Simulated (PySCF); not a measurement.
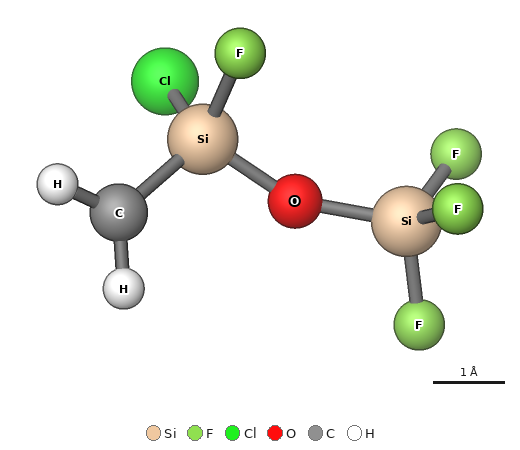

*The input geometry (ball-and-stick view, seen at an oblique angle).*

Bond lengths as drawn: Cl–Si 1.98 Å, C–H 1.08 Å, C–Si 1.80 Å, F–Si 1.56 to 1.62 Å and O–Si 1.61 to 1.62 Å.

# Geometry relaxation, with input and output: CH2ClF4OSi2

- system: CH2ClF4OSi2, multiplicity 2, SMILES [CH2][Si](F)(Cl)O[Si](F)(F)F
- method: PBE0-D3(BJ)/def2-SVP geometry optimisation, gas phase (PySCF 2.14.0)

### Log
```
step   0  E = -1551.82347850  max force = 0.030656
step   1  E = -1551.82934451  max force = 0.008677
step   2  E = -1551.82978463  max force = 0.005015
step   3  E = -1551.82993468  max force = 0.001668
step   4  E = -1551.82996656  max force = 0.001498
step   5  E = -1551.82998737  max force = 0.000606
step   6  E = -1551.82999472  max force = 0.000381
optimisation converged
```

### Trajectory as extended XYZ (Å, eV, eV/Å), 7 frames, from step=0 to step=6
```
11
Properties=species:S:1:pos:R:3:forces:R:3 step=0 energy=-42227.26771
Si    1.0397    0.4720    0.1900    0.1282   0.3400  -1.4402
F     1.1039    1.5347   -1.0348    0.3486  -0.1496   0.1014
Cl    1.3157    1.5356    1.8399    0.4513   0.6306   1.2039
O    -0.4870   -0.0301    0.1884   -1.5764  -0.5006   0.0099
Si   -2.0673    0.0546   -0.1357    0.9660   0.8442   0.7312
F    -2.7375    1.3531    0.4865    0.0082   0.2004   0.0894
F    -2.3467    0.0638   -1.6726   -0.1715  -0.0088  -1.2680
F    -2.7491   -1.1967    0.4972   -0.7204  -1.1674   0.5553
C     2.0908   -0.9641   -0.0812    0.0711   0.0941   0.1581
H     3.1316   -0.8733   -0.3362    0.7088   0.0357  -0.1952
H     1.7385   -1.9780    0.0688   -0.2139  -0.3188   0.0541
11
Properties=species:S:1:pos:R:3:forces:R:3 step=1 energy=-42227.42733
Si    0.9891    0.4727    0.1201    0.2317   0.1460   0.4462
F     1.1566    1.4834   -1.1162   -0.0940   0.1553  -0.1116
Cl    1.3427    1.5451    1.8405   -0.1296  -0.0504  -0.2227
O    -0.5596   -0.0742    0.1527    0.1428  -0.0480  -0.0419
Si   -2.1382    0.0095   -0.1574   -0.0840   0.0634  -0.0311
F    -2.7682    1.3313    0.4684    0.0035  -0.0340  -0.0305
F    -2.4057    0.0174   -1.7275   -0.0086   0.0013   0.0285
F    -2.8769   -1.2543    0.4664    0.0115   0.0165   0.0203
C     2.1799   -0.8878    0.0023   -0.0818  -0.3374  -0.0790
H     3.2400   -0.7449   -0.2293   -0.0334   0.0750   0.0134
H     1.8727   -1.9214    0.1963    0.0421   0.0123   0.0084
11
Properties=species:S:1:pos:R:3:forces:R:3 step=2 energy=-42227.43931
Si    0.9989    0.4731    0.1329    0.0506   0.0414   0.2579
F     1.1388    1.5007   -1.0978    0.0131   0.0356  -0.0224
Cl    1.3282    1.5441    1.8513   -0.0281  -0.0315  -0.1372
O    -0.5491   -0.0725    0.1609   -0.0691  -0.0796  -0.0508
Si   -2.1275    0.0143   -0.1577    0.0297   0.0353   0.0060
F    -2.7549    1.3516    0.4348   -0.0007  -0.0006  -0.0168
F    -2.3931   -0.0124   -1.7275   -0.0050  -0.0057   0.0064
F    -2.8727   -1.2304    0.4955   -0.0030   0.0088   0.0191
C     2.1678   -0.9113   -0.0089   -0.0485   0.0254  -0.0665
H     3.2205   -0.7305   -0.2446    0.0362  -0.0625   0.0054
H     1.8754   -1.9499    0.1775    0.0247   0.0334  -0.0011
11
Properties=species:S:1:pos:R:3:forces:R:3 step=3 energy=-42227.44339
Si    1.0019    0.4740    0.1522    0.0124   0.0437   0.0710
F     1.1294    1.5223   -1.0650    0.0293  -0.0149   0.0053
Cl    1.3269    1.5334    1.8714    0.0053  -0.0173  -0.0365
O    -0.5467   -0.0732    0.1734   -0.0581  -0.0858  -0.0403
Si   -2.1223    0.0173   -0.1584    0.0359   0.0199   0.0220
F    -2.7424    1.3804    0.3792   -0.0011   0.0112   0.0001
F    -2.3812   -0.0653   -1.7271    0.0059  -0.0131  -0.0049
F    -2.8819   -1.1947    0.5384    0.0010   0.0135   0.0069
C     2.1642   -0.9145   -0.0275   -0.0106   0.0753  -0.0332
H     3.2196   -0.7510   -0.2664    0.0020  -0.0129   0.0013
H     1.8650   -1.9518    0.1460   -0.0221  -0.0194   0.0084
11
Properties=species:S:1:pos:R:3:forces:R:3 step=4 energy=-42227.44426
Si    1.0042    0.4752    0.1766   -0.0399   0.0391  -0.0771
F     1.1283    1.5489   -1.0201    0.0175  -0.0327   0.0231
Cl    1.3362    1.5049    1.9061    0.0197   0.0040   0.0496
O    -0.5448   -0.0754    0.1901    0.0054  -0.0511  -0.0195
Si   -2.1149    0.0213   -0.1595    0.0017   0.0118   0.0276
F    -2.7201    1.4200    0.2973   -0.0149   0.0279   0.0092
F    -2.3620   -0.1457   -1.7234    0.0079  -0.0068  -0.0062
F    -2.8970   -1.1385    0.5981    0.0003  -0.0098  -0.0149
C     2.1525   -0.9157   -0.0528    0.0354   0.0193   0.0075
H     3.2088   -0.7649   -0.2965   -0.0091   0.0076  -0.0022
H     1.8414   -1.9531    0.1007   -0.0240  -0.0093   0.0029
11
Properties=species:S:1:pos:R:3:forces:R:3 step=5 energy=-42227.44482
Si    1.0033    0.4758    0.1726   -0.0136   0.0261  -0.0244
F     1.1332    1.5449   -1.0265    0.0024  -0.0096   0.0124
Cl    1.3378    1.5057    1.9035    0.0033   0.0002   0.0197
O    -0.5453   -0.0761    0.1867    0.0121  -0.0311  -0.0161
Si   -2.1162    0.0219   -0.1595   -0.0074   0.0128   0.0143
F    -2.7250    1.4145    0.3127   -0.0007   0.0007   0.0034
F    -2.3625   -0.1298   -1.7251    0.0037   0.0005  -0.0058
F    -2.8951   -1.1494    0.5838    0.0009   0.0039  -0.0042
C     2.1531   -0.9144   -0.0486    0.0164  -0.0092   0.0026
H     3.2097   -0.7652   -0.2913   -0.0058   0.0071  -0.0020
H     1.8395   -1.9510    0.1081   -0.0113  -0.0013   0.0001
11
Properties=species:S:1:pos:R:3:forces:R:3 step=6 energy=-42227.44502
Si    1.0030    0.4749    0.1724   -0.0003   0.0078   0.0068
F     1.1358    1.5451   -1.0247   -0.0032   0.0055   0.0038
Cl    1.3373    1.4999    1.9072   -0.0034  -0.0010   0.0043
O    -0.5451   -0.0785    0.1849    0.0116  -0.0196  -0.0156
Si   -2.1159    0.0240   -0.1604   -0.0086   0.0128   0.0056
F    -2.7226    1.4159    0.3175    0.0038  -0.0070  -0.0011
F    -2.3609   -0.1214   -1.7270    0.0001   0.0046  -0.0013
F    -2.8970   -1.1490    0.5774   -0.0004   0.0037   0.0003
C     2.1526   -0.9155   -0.0484    0.0026  -0.0113   0.0014
H     3.2092   -0.7669   -0.2905   -0.0010   0.0021  -0.0024
H     1.8360   -1.9515    0.1078   -0.0011   0.0024  -0.0019
```

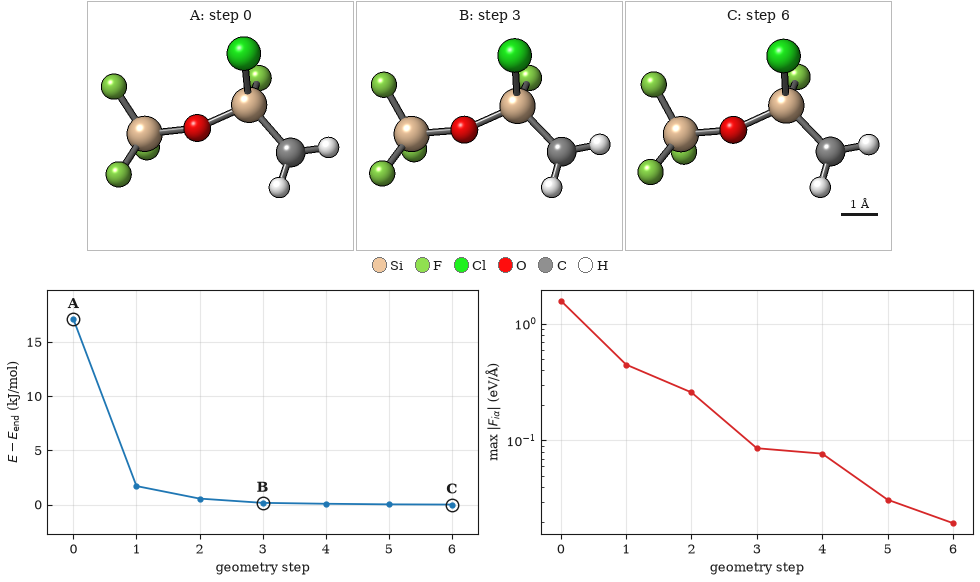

*Frames of the relaxation (ball-and-stick view, seen at a tilt) above the curves, on which the letters mark them (steps are counted from 0).*

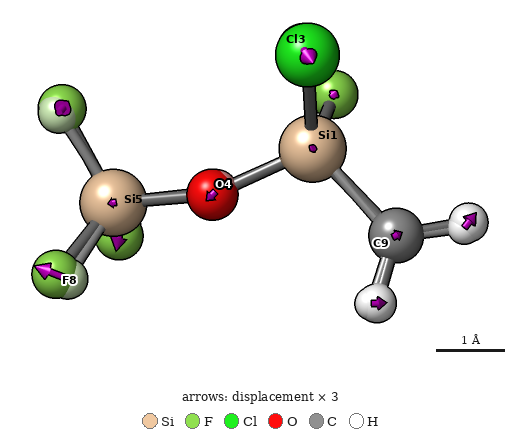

*Start (faint) and end (solid) with the displacements as pink arrows, magnified 3 times (ball-and-stick view, seen at a tilt). The two geometries are laid on each other by the best rigid fit.*

The atom that moves furthest after the best rigid fit is F8 (0.19 Å). Largest moves by element: F 0.19 Å, Cl 0.14 Å, H 0.10 Å, O 0.07 Å, C 0.06 Å, Si 0.05 Å. Among the contacts that change: Si1–Cl3 1.982 → 2.043 Å, Si1–O4 1.607 → 1.644 Å, Si5–F7 1.562 → 1.592 Å, C9–H10 1.075 → 1.094 Å. Among the angles that change: Cl3–Si1–C9 118.2° → 112.6°, F2–Si1–O4 104.0° → 107.9°, Si1–O4–Si5 155.9° → 153.5°. Over 6 geometry steps the energy falls by 17.1 kJ/mol. The largest force component goes from 1.6 to 0.02 eV/Å. (Atoms are counted from 1 in the order of the input.)

The run was set up as follows.

### Input file
```
{"job": {"xc": "PBE0", "basis": "def2-SVP", "d3": "d3bj", "grid": 2, "kind": "geom", "shake": 0.01}, "charge": 0, "multiplicity": 2}
Si     1.039710     0.471966     0.190047
F      1.103903     1.534678    -1.034844
Cl     1.315689     1.535576     1.839882
O     -0.486998    -0.030122     0.188434
Si    -2.067253     0.054654    -0.135740
F     -2.737457     1.353136     0.486551
F     -2.346713     0.063765    -1.672599
F     -2.749096    -1.196713     0.497174
C      2.090835    -0.964141    -0.081216
H      3.131607    -0.873258    -0.336211
H      1.738460    -1.978041     0.068820
```

The first line tells a small driver script what to run in PySCF; the rest is the geometry in Å.

Launched with:
```bash
OMP_NUM_THREADS=1 python <driver script> task.json out
```

### Key numbers

| quantity | value |
| --- | --- |
| outcome | converged |
| total energy | −1551.829995 hartree |
| ⟨S²⟩ | 0.754 |
| dipole moment | 2.74 D |
| point group | C1 |
| hardware | 1 CPU thread, shared host |
| wall time | 2.9 min |
| peak memory | 0.73 GiB |

Hardware used: one thread of Arm Neoverse V2. The machine was shared with other jobs.
